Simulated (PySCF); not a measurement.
## Geometry relaxation, with input and output: C₄H₅NOSi

System: C₄H₅NOSi.
Method: PBE0-D3(BJ)/def2-SVP geometry optimisation, gas phase (PySCF 2.14.0).

It belongs to a series of runs on one base structure; here: constitutional isomer.

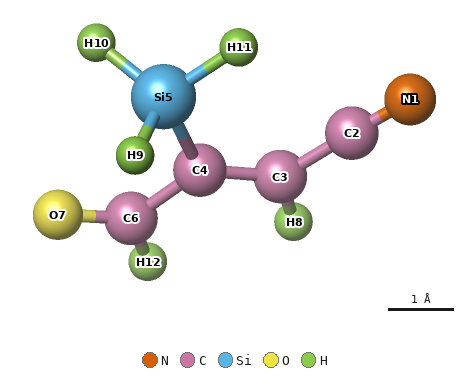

Fig. 1: The input geometry (ball-and-stick view, seen at a tilt; atoms are numbered from 1 in the order of the input).

Input
```
{"job": {"xc": "PBE0", "basis": "def2-SVP", "d3": "d3bj", "grid": 1, "shake": 0.01, "kind": "geom"}, "charge": 0, "multiplicity": 1}
N     -1.766900     2.698990     0.389070
C     -0.845970     2.083300     0.262420
C      0.323720     1.343190     0.114490
C      0.410680     0.013800    -0.029830
Si    -1.093220    -1.206710    -0.090680
C      1.664180    -0.654640    -0.158380
O      1.773920    -1.857180    -0.270460
H      1.271270     1.943790     0.139360
H     -0.962660    -2.049300     1.115890
H     -0.988480    -1.939250    -1.325110
H     -2.317530    -0.397370    -0.020840
H      2.570680    -0.006890    -0.134960
```

The first line tells a small driver script what to run in PySCF; the rest is the geometry in Å.

Machine: 1 CPU thread, shared host.

Launch command:
```bash
OMP_NUM_THREADS=1 python <driver script> task.json out
```

What the program printed
```
step   0  E = -574.08710636  max force = 0.105081
step   1  E = -574.09683355  max force = 0.011122
step   2  E = -574.09777713  max force = 0.003924
step   3  E = -574.09780375  max force = 0.003939
step   4  E = -574.09810993  max force = 0.001978
step   5  E = -574.09813098  max force = 0.003120
step   6  E = -574.09816844  max force = 0.001017
step   7  E = -574.09818017  max force = 0.000726
step   8  E = -574.09818802  max force = 0.000181
optimisation converged
```

Trajectory as extended XYZ (Å, eV, eV/Å), 9 frames, from step=0 to step=8
```
12
Properties=species:S:1:pos:R:3:forces:R:3 step=0 energy=-15621.70586
N    -1.7669    2.6990    0.3891   -5.4035   3.6336   0.7419
C    -0.8460    2.0833    0.2624    4.1771  -2.9239  -0.6046
C     0.3237    1.3432    0.1145    2.2611   0.2141  -0.0410
C     0.4107    0.0138   -0.0298   -2.4944  -0.5355  -0.0604
Si   -1.0932   -1.2067   -0.0907    0.7661   0.8930   0.7829
C     1.6642   -0.6546   -0.1584    1.7028  -0.6684  -0.0459
O     1.7739   -1.8572   -0.2705   -0.1427   0.2743   0.0019
H     1.2713    1.9438    0.1394   -0.5816  -0.3084  -0.0211
H    -0.9627   -2.0493    1.1159   -0.0810  -0.2553   0.1083
H    -0.9885   -1.9392   -1.3251   -0.0490  -0.5789  -0.8057
H    -2.3175   -0.3974   -0.0208   -0.3570   0.1531  -0.0263
H     2.5707   -0.0069   -0.1350    0.2020   0.1022  -0.0299
12
Properties=species:S:1:pos:R:3:forces:R:3 step=1 energy=-15621.97055
N    -1.8563    2.7342    0.1584    0.5712  -0.3824  -0.0805
C    -0.8926    2.0945    0.0146   -0.5719   0.4809   0.0897
C     0.3037    1.3411   -0.1573   -0.3720  -0.0871  -0.3143
C     0.3593   -0.0057   -0.0833    0.4379  -0.1743   0.3906
Si   -1.0685   -1.2155    0.2533    0.0166  -0.0234  -0.4119
C     1.7189   -0.6099   -0.2000   -0.3491  -0.0783   0.0948
O     1.9266   -1.7868   -0.0466   -0.0289   0.0579  -0.0775
H     1.1858    1.9231   -0.4427    0.1899   0.0709   0.1598
H    -0.8294   -2.0385    1.4667    0.0684   0.0483   0.0583
H    -1.1171   -2.0857   -0.9650   -0.0667   0.0025   0.1465
H    -2.3298   -0.4334    0.3736    0.0196  -0.0051   0.0373
H     2.5515    0.1074   -0.3935    0.0850   0.0901  -0.0930
12
Properties=species:S:1:pos:R:3:forces:R:3 step=2 energy=-15621.99623
N    -1.8299    2.8166    0.1005    0.1357  -0.0726  -0.0239
C    -0.8950    2.1376   -0.0143   -0.1866  -0.1491   0.0236
C     0.2724    1.3312   -0.1508    0.2018   0.1002   0.0099
C     0.3532   -0.0154   -0.0652   -0.0544   0.0622   0.1894
Si   -1.0615   -1.2404    0.2471    0.0016  -0.0337  -0.1943
C     1.7092   -0.6056   -0.2015   -0.1282   0.0358  -0.1500
O     1.9231   -1.7856   -0.0932    0.0008  -0.0010   0.0311
H     1.1924    1.9084   -0.3225    0.0220   0.0091  -0.0421
H    -0.7928   -2.0322    1.4772    0.0274   0.0305   0.0320
H    -1.1211   -2.1377   -0.9432   -0.0388  -0.0165   0.0478
H    -2.3289   -0.4717    0.3778   -0.0049   0.0189   0.0208
H     2.5310    0.1196   -0.4338    0.0236   0.0162   0.0557
12
Properties=species:S:1:pos:R:3:forces:R:3 step=3 energy=-15621.99695
N    -1.8922    2.6729    0.0919   -0.1605   0.0917   0.0092
C    -0.9143    2.0617   -0.0178    0.2025   0.1232  -0.0371
C     0.3078    1.3420   -0.1494   -0.0482  -0.0243   0.1760
C     0.3790   -0.0037   -0.0583    0.1059   0.0191  -0.0892
Si   -1.0619   -1.1991    0.2362   -0.0347  -0.0566   0.0214
C     1.7182   -0.6141   -0.2127    0.0178   0.0717  -0.0192
O     1.9081   -1.7994   -0.1208    0.0535  -0.0716  -0.0068
H     1.2173    1.9506   -0.2836   -0.1236  -0.0812  -0.0863
H    -0.7931   -1.9707    1.4808    0.0005   0.0031   0.0066
H    -1.1631   -2.1176   -0.9301    0.0041  -0.0181  -0.0223
H    -2.3087   -0.3982    0.3770    0.0043  -0.0137   0.0020
H     2.5550    0.1005   -0.4350   -0.0217  -0.0433   0.0456
12
Properties=species:S:1:pos:R:3:forces:R:3 step=4 energy=-15622.00528
N    -1.8605    2.7479    0.0832   -0.0464   0.0292  -0.0024
C    -0.9031    2.1019   -0.0193    0.0498  -0.0169   0.0034
C     0.2940    1.3393   -0.1435   -0.0053  -0.0054   0.1017
C     0.3640   -0.0071   -0.0554    0.0079  -0.0100  -0.0583
Si   -1.0621   -1.2240    0.2378   -0.0148  -0.0005   0.0045
C     1.7083   -0.6084   -0.2122    0.0651   0.0391   0.0109
O     1.9154   -1.7915   -0.1242   -0.0287  -0.0147  -0.0130
H     1.2103    1.9295   -0.2919   -0.0268  -0.0191  -0.0674
H    -0.7817   -1.9963    1.4794    0.0004   0.0064   0.0042
H    -1.1512   -2.1399   -0.9330    0.0050  -0.0025  -0.0062
H    -2.3197   -0.4413    0.3828   -0.0040   0.0024   0.0010
H     2.5384    0.1148   -0.4257   -0.0024  -0.0081   0.0216
12
Properties=species:S:1:pos:R:3:forces:R:3 step=5 energy=-15622.00585
N    -1.8617    2.7508    0.0987    0.0147  -0.0057  -0.0013
C    -0.9054    2.1028   -0.0085   -0.0181  -0.0163   0.0017
C     0.2893    1.3378   -0.1405    0.0153   0.0210  -0.0260
C     0.3677   -0.0082   -0.0567   -0.0020   0.0939   0.0106
Si   -1.0598   -1.2239    0.2367    0.0227  -0.0222   0.0036
C     1.7152   -0.6057   -0.2095   -0.1605  -0.0492  -0.0202
O     1.9008   -1.7934   -0.1331    0.1221  -0.0239  -0.0119
H     1.1982    1.9272   -0.3260    0.0121   0.0144   0.0137
H    -0.7833   -1.9932    1.4810   -0.0061   0.0001   0.0051
H    -1.1438   -2.1413   -0.9339   -0.0025   0.0026   0.0036
H    -2.3181   -0.4405    0.3761    0.0045   0.0034  -0.0012
H     2.5530    0.1125   -0.4060   -0.0022  -0.0181   0.0221
12
Properties=species:S:1:pos:R:3:forces:R:3 step=6 energy=-15622.00687
N    -1.8636    2.7442    0.1000    0.0118  -0.0046   0.0000
C    -0.9057    2.0988   -0.0075   -0.0106   0.0008  -0.0011
C     0.2911    1.3374   -0.1405    0.0166  -0.0036  -0.0302
C     0.3676   -0.0087   -0.0569   -0.0210  -0.0422   0.0252
Si   -1.0622   -1.2215    0.2371    0.0016  -0.0078   0.0082
C     1.7136   -0.6095   -0.2098    0.0371   0.0204  -0.0463
O     1.9202   -1.7942   -0.1385   -0.0523   0.0205   0.0078
H     1.1993    1.9277   -0.3277    0.0088   0.0058   0.0187
H    -0.7879   -1.9904    1.4822   -0.0015  -0.0014   0.0025
H    -1.1485   -2.1392   -0.9330    0.0013   0.0002   0.0027
H    -2.3183   -0.4345    0.3760    0.0023  -0.0026  -0.0006
H     2.5466    0.1149   -0.4030    0.0061   0.0145   0.0131
12
Properties=species:S:1:pos:R:3:forces:R:3 step=7 energy=-15622.00719
N    -1.8601    2.7504    0.0936   -0.0116   0.0060   0.0001
C    -0.9036    2.1028   -0.0113    0.0100   0.0007   0.0047
C     0.2921    1.3394   -0.1409   -0.0173  -0.0023   0.0118
C     0.3637   -0.0071   -0.0568    0.0158  -0.0001  -0.0239
Si   -1.0607   -1.2262    0.2385   -0.0028   0.0073   0.0048
C     1.7091   -0.6062   -0.2152    0.0165   0.0003   0.0373
O     1.9106   -1.7917   -0.1445   -0.0019  -0.0072  -0.0194
H     1.2041    1.9282   -0.3162   -0.0079  -0.0070  -0.0080
H    -0.7813   -1.9941    1.4833    0.0011   0.0038  -0.0002
H    -1.1462   -2.1444   -0.9309    0.0018   0.0000  -0.0009
H    -2.3193   -0.4442    0.3802   -0.0027   0.0005   0.0001
H     2.5440    0.1181   -0.4017   -0.0009  -0.0020  -0.0065
12
Properties=species:S:1:pos:R:3:forces:R:3 step=8 energy=-15622.00741
N    -1.8623    2.7486    0.0969   -0.0009   0.0009   0.0007
C    -0.9054    2.1015   -0.0089    0.0000  -0.0038   0.0006
C     0.2905    1.3386   -0.1403   -0.0009   0.0015  -0.0002
C     0.3654   -0.0077   -0.0571    0.0000   0.0074   0.0007
Si   -1.0601   -1.2253    0.2390    0.0017   0.0000   0.0004
C     1.7113   -0.6063   -0.2150   -0.0093  -0.0038  -0.0049
O     1.9104   -1.7927   -0.1532    0.0085  -0.0029  -0.0030
H     1.2008    1.9284   -0.3196    0.0006   0.0013   0.0004
H    -0.7822   -1.9909    1.4855    0.0009   0.0009   0.0008
H    -1.1448   -2.1452   -0.9291   -0.0005  -0.0006   0.0009
H    -2.3184   -0.4422    0.3782    0.0000   0.0000   0.0000
H     2.5470    0.1180   -0.3982    0.0000  -0.0008   0.0035
```

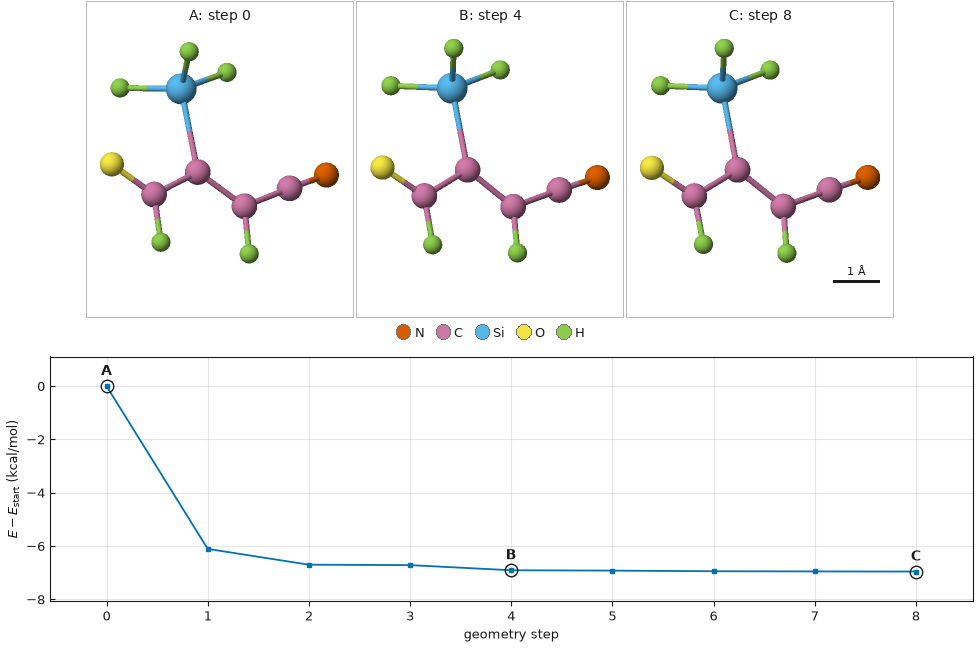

Fig. 2: Frames of the relaxation (ball-and-stick view, seen at a tilt) above the curves, on which the letters mark them (steps are counted from 0).

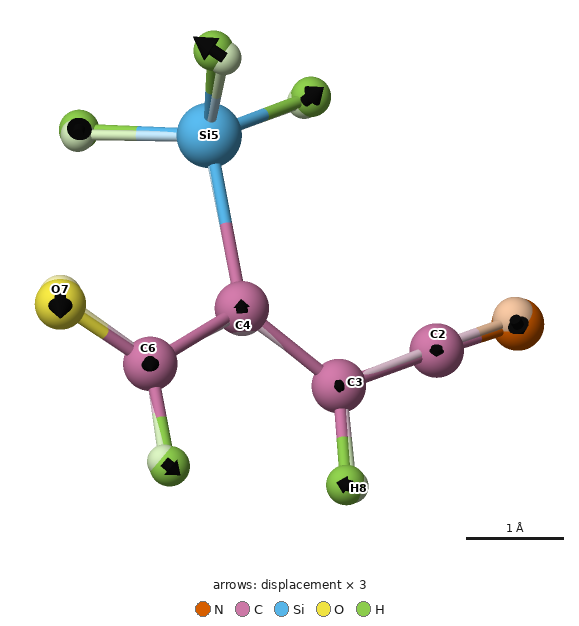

Fig. 3: Start (faint) and end (solid) with the displacements as black arrows, magnified 3 times (ball-and-stick view, seen at a tilt). The two geometries are laid on each other by the best rigid fit. Over 8 geometry steps the energy falls by 6.95 kcal/mol. Largest force component: 5.4 eV/Å at the start, 0.0093 eV/Å at the end. The largest move after the best rigid fit is that of H9, 0.13 Å. By element the largest moves are H 0.13 Å, O 0.11 Å, N 0.09 Å, C 0.06 Å, Si 0.03 Å. Among the contacts that change: C4–C6 1.426 → 1.481 Å, Si5–H10 1.439 → 1.489 Å, N1–C2 1.115 → 1.160 Å, C4–Si5 1.938 → 1.898 Å. Among the angles that change: C3–C4–C6 122.1° → 116.5°, Si5–C4–C6 112.6° → 116.1°, H9–Si5–H10 113.8° → 110.5°. (Atoms are counted from 1 in the order of the input.)

Summary

- outcome: converged
- total energy: −574.098188 hartree
- dipole moment: 1.85 D
- point group: Cs
- wall time: 64 s
- peak memory: 0.5 GiB

Hardware: one thread of Arm Neoverse V1. The machine was shared with other jobs.
